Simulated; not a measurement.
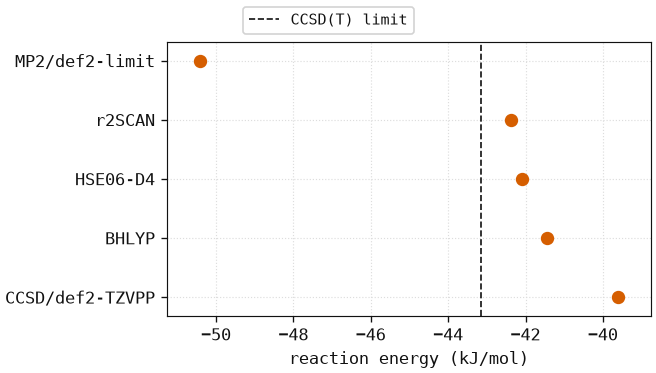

Electronic reaction energy of BSiH₅O (OB[SiH3]) + PH₃ (P) → SiPH₅ ([SiH3]P) + BH₃O (BO) (SMILES in brackets) at several levels (functionals in def2-TZVPP unless a basis is named), isolated molecules at PBE0-D4 triple-zeta geometries, minima by their frequencies, no zero-point or thermal terms. The line is frozen-core CCSD(T) at the basis limit (MP2 extrapolated from triple and quadruple zeta, plus CCSD(T) less MP2 in a smaller set). No dispersion term is added to r2SCAN and BHLYP. The distance of CCSD/def2-TZVPP to the limit includes basis error.

> What do zero-point energy and temperature add?

Zero-point change 4.2 kJ/mol; at 298.15 K and 1 bar the CCSD(T) limit plus thermal terms gives an enthalpy of reaction of −40.2 and a free energy of −41.3 kJ/mol (harmonic PBE0-D4 modes, ideal gas).

> What range do the values span, the line included?

From −50.4 kJ/mol (MP2/def2-limit) to −39.6 kJ/mol (CCSD/def2-TZVPP).
